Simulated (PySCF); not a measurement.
# Two runs on CH$_{5}$ClF$_{2}$Si$_{2}$

System: CH$_{5}$ClF$_{2}$Si$_{2}$.
Method of the first run: GIAO PBE0/STO-3G NMR shielding, non-relativistic, gas phase (PySCF 2.14.0).

The geometry comes from this level: PBE0-D3(BJ)/def2-SVP. Text and figures count atoms from 1; the logs count them from 0 in places.

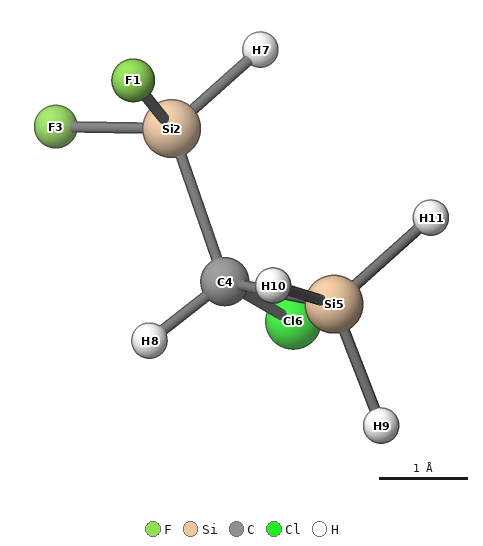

Figure 1. The input geometry (ball-and-stick view, seen at a tilt; atoms are numbered from 1 in the order of the input).

The input, the first run:
```
{"job": {"kind": "nmr", "xc": "PBE0", "basis": "STO-3G", "pop": true}, "charge": 0, "multiplicity": 1}
F      0.974644     0.764484    -1.032013
Si     1.455207    -0.569792    -0.256895
F      2.509459    -1.311234    -1.224663
C     -0.048156    -1.640099     0.004433
Si    -1.566791    -0.749720     0.720416
Cl     0.461022    -2.941991     1.149993
H      2.130242    -0.192620     0.999793
H     -0.326202    -2.124851    -0.946253
H     -2.601254    -1.766780     1.059435
H     -2.087781     0.208320    -0.297934
H     -1.152354    -0.011677     1.948560
```

The first line tells a small driver script what to run in PySCF; the rest is the geometry in Å.

Launched with:
```bash
OMP_NUM_THREADS=1 python <driver script> task.json out
```

Hardware: 1 CPU thread, shared host.

Output (the first run):
```
coarse grid: 11232 points
cycle   1  E = -1264.3003585733  dE = -1.739e-01  |g| = 5.417e-01  |ddm| = 3.895e+00
cycle   2  E = -1264.3044805923  dE = -4.122e-03  |g| = 6.280e-01  |ddm| = 2.021e+00
cycle   3  E = -1264.4377534298  dE = -1.333e-01  |g| = 6.804e-02  |ddm| = 1.043e+00
cycle   4  E = -1264.4389796271  dE = -1.226e-03  |g| = 2.879e-02  |ddm| = 1.332e-01
cycle   5  E = -1264.4392453900  dE = -2.658e-04  |g| = 4.041e-03  |ddm| = 4.679e-02
cycle   6  E = -1264.4392528803  dE = -7.490e-06  |g| = 5.203e-04  |ddm| = 8.877e-03
final grid: 96880 points
cycle   7  E = -1264.3686250885  dE = -1.344e-06  |g| = 3.076e-03  |ddm| = 9.448e-03
cycle   8  E = -1264.3686233090  dE =  1.780e-06  |g| = 3.894e-03  |ddm| = 9.660e-03
cycle   9  E = -1264.3686281146  dE = -4.806e-06  |g| = 1.696e-04  |ddm| = 5.527e-03
cycle  10  E = -1264.3686281255  dE = -1.091e-08  |g| = 1.976e-05  |ddm| = 3.043e-04
cycle  11  E = -1264.3686281257  dE = -1.589e-10  |g| = 8.358e-06  |ddm| = 5.533e-05
converged SCF energy = -1264.3686281257

GIAO shielding tensors (ppm)
atom      isotropic    diamagn.    paramagn.     s11        s22        s33       span
  0 F      497.467     457.715      39.752    362.464    536.415    593.522    231.057
  1 Si     526.869     867.732    -340.863    457.557    537.143    585.907    128.350
  2 F      503.281     454.728      48.553    366.060    539.081    604.702    238.642
  3 C      213.194     249.012     -35.819    184.957    191.747    262.878     77.920
  4 Si     582.686     868.862    -286.175    552.434    571.796    623.828     71.394
  5 Cl    1037.705    1126.428     -88.723    983.540   1006.692   1122.882    139.342
  6 H       29.577      31.932      -2.355     25.100     27.304     36.326     11.226
  7 H       31.097      30.321       0.776     27.062     27.460     38.769     11.707
  8 H       30.394      29.531       0.862     25.840     28.302     37.038     11.198
  9 H       30.570      31.746      -1.176     26.017     28.523     37.170     11.153
 10 H       30.575      31.732      -1.157     26.576     28.552     36.598     10.022
```

The second run used a changed input.

The two runs side by side:

| quantity | the first run | the second run |
| --- | --- | --- |
| outcome | converged | converged |
| total energy (hartree) | −1264.368628 | −1279.588716 |
| HOMO (eV) | −5.33 | −8.54 |
| LUMO (eV) | 4.12 | −0.80 |
| dipole moment (D) | 1.85 | 1.56 |
| shielding of F1 (ppm) | 497.5 | 315.9 |
| shielding of Si2 (ppm) | 526.9 | 361.8 |
| shielding of F3 (ppm) | 503.3 | 333.6 |
| shielding of C4 (ppm) | 213.2 | 158.7 |
| shielding of Si5 (ppm) | 582.7 | 407.4 |
| shielding of Cl6 (ppm) | 1037.7 | 911.6 |
| shielding of H10 (ppm) | 30.6 | 27.0 |
| SCF iterations | 11 | 13 |
| basis functions | 47 | 216 |
| wall time (shared host) | 3.9 s | 26 s |

What was changed in the input?

The change (lines with − go, lines with + come):
```diff
-"basis": "STO-3G"
+"basis": "6-311+G(2d,p)"
```

The total energy of the second run is 9550.7 kcal/mol lower, which measures the change of settings and not a stability. The HOMO goes from −5.33 to −8.54 eV. The LUMO goes from 4.12 to −0.80 eV. The dipole moment goes from 1.85 to 1.56 D. Of all shieldings, the largest change is that of F1, by −181.6 ppm. Diffuse functions give room to the loosely bound empty orbitals, which lowers the LUMO. The SCF takes 13 iterations against 11. The basis functions go from 47 to 216.

Output (the second run):
```
coarse grid: 11232 points
cycle   1  E = -1279.4771632260  dE =  3.016e-01  |g| = 7.554e-01  |ddm| = 2.746e+00
cycle   2  E = -1279.3557704599  dE =  1.214e-01  |g| = 1.188e+00  |ddm| = 1.057e+00
cycle   3  E = -1279.5652144204  dE = -2.094e-01  |g| = 7.203e-02  |ddm| = 6.315e-01
cycle   4  E = -1279.5659750684  dE = -7.606e-04  |g| = 3.322e-02  |ddm| = 8.850e-02
cycle   5  E = -1279.5662086165  dE = -2.335e-04  |g| = 1.055e-02  |ddm| = 3.469e-02
cycle   6  E = -1279.5662349951  dE = -2.638e-05  |g| = 2.363e-03  |ddm| = 1.208e-02
cycle   7  E = -1279.5662363162  dE = -1.321e-06  |g| = 6.040e-04  |ddm| = 3.069e-03
final grid: 96880 points
cycle   8  E = -1279.5887112007  dE = -3.732e-05  |g| = 4.801e-03  |ddm| = 2.971e-02
cycle   9  E = -1279.5887087892  dE =  2.411e-06  |g| = 5.792e-03  |ddm| = 8.510e-03
cycle  10  E = -1279.5887157645  dE = -6.975e-06  |g| = 6.968e-04  |ddm| = 4.576e-03
cycle  11  E = -1279.5887158766  dE = -1.122e-07  |g| = 1.428e-04  |ddm| = 8.548e-04
cycle  12  E = -1279.5887158810  dE = -4.433e-09  |g| = 6.443e-05  |ddm| = 1.820e-04
cycle  13  E = -1279.5887158818  dE = -7.424e-10  |g| = 1.711e-05  |ddm| = 5.114e-05
converged SCF energy = -1279.5887158818

GIAO shielding tensors (ppm)
atom      isotropic    diamagn.    paramagn.     s11        s22        s33       span
  0 F      315.880     470.740    -154.860    256.687    332.109    358.843    102.156
  1 Si     361.755     873.888    -512.133    321.535    362.556    401.174     79.639
  2 F      333.631     465.693    -132.062    274.332    341.068    385.493    111.161
  3 C      158.669     246.762     -88.093    140.915    143.214    191.878     50.963
  4 Si     407.422     879.846    -472.424    372.157    400.786    449.323     77.166
  5 Cl     911.612    1143.866    -232.255    791.371    853.166   1090.298    298.927
  6 H       26.328      28.390      -2.062     23.276     24.390     31.319      8.043
  7 H       28.578      30.255      -1.677     24.252     27.274     34.209      9.957
  8 H       27.196      28.437      -1.241     23.787     25.657     32.144      8.357
  9 H       26.998      29.347      -2.349     23.215     25.330     32.448      9.233
 10 H       27.276      29.082      -1.806     24.321     25.738     31.768      7.447
```

Hardware for the timed runs behind this: one thread of Arm Neoverse V1. The machines were shared with other jobs.
